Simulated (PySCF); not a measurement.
```xyz
3
charge 0, multiplicity 1
Ga   -0.8472    0.5265   -1.1034
S    -0.0432   -0.9840   -2.1463
H    -1.4617    1.6823   -0.3044
```

Work out the structure from the coordinates.

It has 3 atoms: 1 gallium, 1 hydrogen and 1 sulfur (GaHS). This geometry has C∞v symmetry. All atoms lie on one line. Coordination: 1 Ga linear.

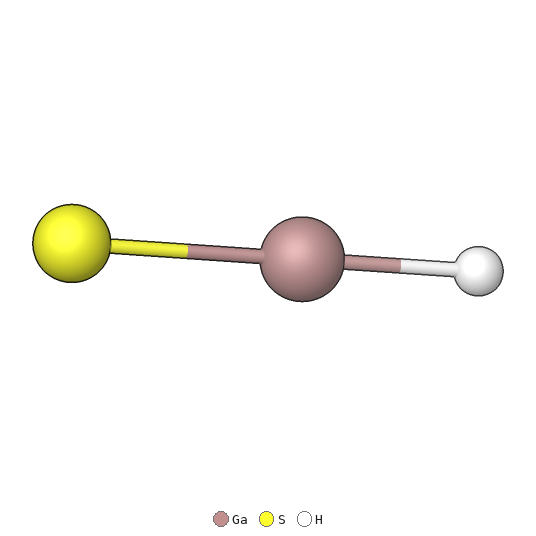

(Drawn from a calculation with PySCF.)

Cost: a run of the CCSD(T)/def2-TZVPP calculation behind this (3 atoms in its input) took 36 s (wall time) on 4 threads of Arm Neoverse V1. The host was shared with other jobs.
